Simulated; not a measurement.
# Geometry relaxation, with input and output: GaCl$_{2}$

- system: GaCl$_{2}$, multiplicity 2
- method: PBE0/def2-SVP, UKS

Figures and captions count atoms from 1; the log counts them from 0 in places.

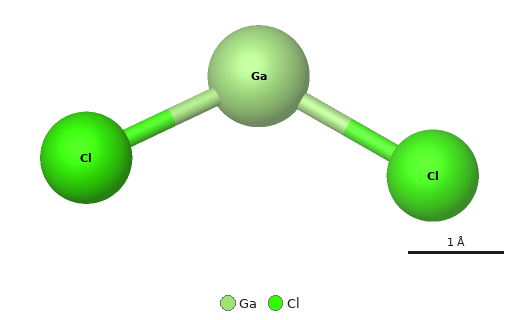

**Figure 1.** The input geometry (ball-and-stick view, seen at an oblique angle). Sticks mark near contacts. Bond lengths as drawn: Cl–Ga 2.11 to 2.12 Å.

**Input file**
```yaml
crystal:
  periodic: [false, false, false]
  atoms:
    - {symbol: Ga, position_ang: [0.118500, -0.394500, 0.056800]}
    - {symbol: Cl, position_ang: [1.500000, -1.634900, 1.057700]}
    - {symbol: Cl, position_ang: [-1.407900, -1.236300, -1.155800]}
basis:
  gaussian:
    orbitals: def2-SVP
magnetization:
  spin_polarized: true
  initial_magnetization: 1
hamiltonian:
  xc: pbe0
relax: {}
```

Machine: 1 thread of Arm Neoverse N1, 24 GiB of memory available, shared host.

Run as:
```bash
dft run job.yaml --threads 1 --pin off --max-ram 3480MiB --events-out events.jsonl --progress --plain --runs-dir runs
```

**The program's output**
```
The last accepted step is kept in runs//last_step.txt (removed where the run ends without a failure and the disk answers)
Functional definition: PBE0
  name "PBE0"
  parameter a = 0.25
  parameter kappa = 0.804
  parameter beta = 0.06672455060314922
  exchange = (1 - a)*pbe_x(kappa = kappa, mu = beta*pi^2/3) + a*exact_x
  correlation = pbe_c(beta = beta)
674 factors; integrals over basis functions are off by at most 2.6e-4 eV
mean field evaluation 1: about -77394.7348 eV, gradient 1.6e1 eV
mean field evaluation 2: about -77393.9898 eV, gradient 2.2e1 eV
mean field evaluation 4: about -77395.7897 eV, gradient 3.7e-1 eV
mean field evaluation 8: about -77395.7987 eV, gradient 7.8e-3 eV
mean field evaluation 16: about -77395.7987 eV, gradient 3.0e-5 eV
mean field -77395.79865525 eV, -2844.2431398240 hartree, gradient 3.0e-5 eV, S^2 0.752659; 0 other end points of the search recorded, 0 dependent functions left out
the calculation of the forces begins
reference -77395.79867867 eV, -2844.2431406844 hartree; 33, 32 occupied and 35, 36 virtual orbitals, 674 factors
relax step   1: F+E_penalty+E_count = -77395.79865525 eV  Δ(F+E_penalty+E_count) = +0.000e0 eV  max|allowed force component| = 9.426e-1 eV/Å  Δτ_max = 0.0000 Å  (29 SCF iters, accepted)
these checks for a lower state are left out or cut short: starts, cluster_reference, orbital_swaps, neighbouring_geometries, increment
674 factors; integrals over basis functions are off by at most 2.4e-4 eV
mean field -77395.84366315 eV, -2844.2447938336 hartree, gradient 8.9e-5 eV, S^2 0.752968; 0 other end points of the search recorded, 0 dependent functions left out
the calculation of the forces begins
reference -77395.84368647 eV, -2844.2447946908 hartree; 33, 32 occupied and 35, 36 virtual orbitals, 674 factors
relax step   2: F+E_penalty+E_count = -77395.84366315 eV  Δ(F+E_penalty+E_count) = -4.501e-2 eV  max|allowed force component| = 1.623e-1 eV/Å  Δτ_max = 0.0309 Å  (29 SCF iters, accepted)
these checks for a lower state are left out or cut short: starts, cluster_reference, orbital_swaps, neighbouring_geometries, increment
674 factors; integrals over basis functions are off by at most 2.4e-4 eV
mean field -77395.84517420 eV, -2844.2448493639 hartree, gradient 8.0e-5 eV, S^2 0.753048; 0 other end points of the search recorded, 0 dependent functions left out
the calculation of the forces begins
reference -77395.84519751 eV, -2844.2448502202 hartree; 33, 32 occupied and 35, 36 virtual orbitals, 674 factors
relax step   3: F+E_penalty+E_count = -77395.84517420 eV  Δ(F+E_penalty+E_count) = -1.511e-3 eV  max|allowed force component| = 2.773e-3 eV/Å  Δτ_max = 0.0079 Å  (29 SCF iters, accepted)
674 factors; integrals over basis functions are off by at most 2.4e-4 eV
mean field evaluation 32: about -77393.6580 eV, gradient 2.3e1 eV
```

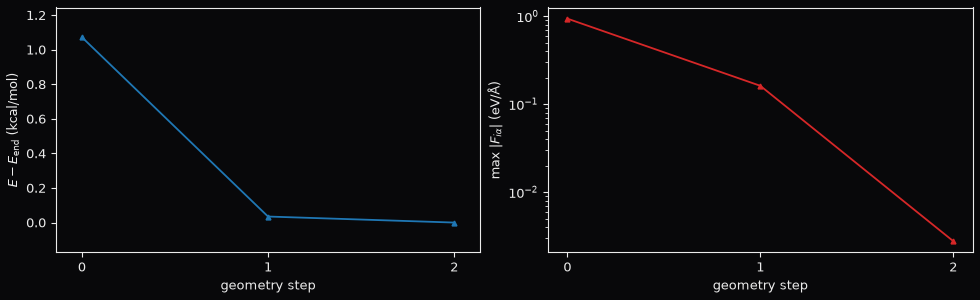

**Figure 2.** Progress of the relaxation, step by step (the first geometry is step 0 here and step 1 in the log).

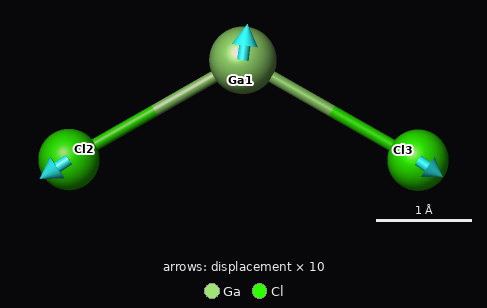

**Figure 3.** The starting structure with the displacements as teal arrows, magnified 10 times (ball-and-stick view, seen at a tilt). The two geometries are laid on each other by the best rigid fit. The energy falls by 1.07 kcal/mol in 2 geometry steps. Largest force component: 0.94 eV/Å at the start, 0.0028 eV/Å at the end. The atom that moves furthest after the best rigid fit is Ga1 (0.039 Å). By element the largest moves are Ga 0.039 Å, Cl 0.037 Å. Among the contacts that change: Ga1–Cl2 2.109 → 2.170 Å, Ga1–Cl3 2.123 → 2.170 Å. (Atoms are counted from 1 in the order of the input.)

```
mean field -77395.84517420 eV, -2844.2448493639 hartree, gradient 8.0e-5 eV, S^2 0.753048; 1 other end points of the search recorded, 0 dependent functions left out
the calculation of the forces begins
reference -77395.84519751 eV, -2844.2448502202 hartree; 33, 32 occupied and 35, 36 virtual orbitals, 674 factors
Total energy: -77395.84519751 eV, -2844.2448502202 hartree
Atom 0 at     0.117111    -0.355775     0.057602 Å, force    -0.000731    -0.002773    -0.000695 eV/Å
Atom 1 at     1.523248    -1.658877     1.074393 Å, force     0.001005     0.001092     0.000825 eV/Å
Atom 2 at    -1.429759    -1.251048    -1.173295 Å, force    -0.000275     0.001680    -0.000130 eV/Å
Dipole moment:     0.022977     0.358307     0.034926 e Å
```

**Trajectory as extended XYZ (Å, eV, eV/Å), 3 frames, from step=1 to step=3**
```
3
Properties=species:S:1:pos:R:3:forces:R:3 step=1 energy=-77395.79866
Ga    0.1185   -0.3945    0.0568   -0.1055   0.9426  -0.0355
Cl    1.5000   -1.6349    1.0577    0.6209  -0.6104   0.4473
Cl   -1.4079   -1.2363   -1.1558   -0.5154  -0.3322  -0.4118
3
Properties=species:S:1:pos:R:3:forces:R:3 step=2 energy=-77395.84366
Ga    0.1172   -0.3636    0.0573   -0.0117   0.1623  -0.0012
Cl    1.5195   -1.6542    1.0717    0.1012  -0.1025   0.0728
Cl   -1.4261   -1.2479   -1.1703   -0.0895  -0.0598  -0.0716
3
Properties=species:S:1:pos:R:3:forces:R:3 step=3 energy=-77395.84517
Ga    0.1171   -0.3558    0.0576   -0.0007  -0.0028  -0.0007
Cl    1.5232   -1.6589    1.0744    0.0010   0.0011   0.0008
Cl   -1.4298   -1.2510   -1.1733   -0.0003   0.0017  -0.0001
```

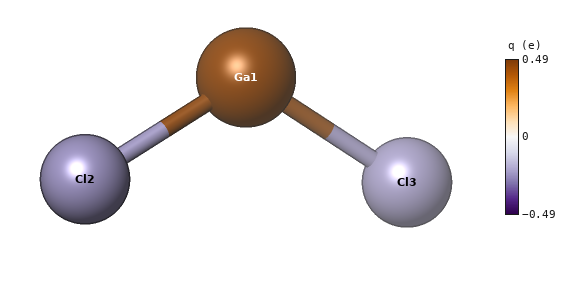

**Figure 4.** Mulliken charges, as the colour of each atom (ball-and-stick view, seen at a tilt; atoms are numbered from 1 in the order of the input). By element: Ga +0.47 and Cl −0.23 e.

**Key numbers**

| quantity | value |
| --- | --- |
| outcome | converged |
| total energy | −2844.244850 hartree |
| basis functions | 68 |
| largest force | 0.003 eV/Å |
| ⟨S²⟩ | 0.753 |
| SCF solution under orbital rotations | stable |
| dipole moment | 1.73 D |
| wall time | 22 s |
| peak memory | 0.18 GiB |
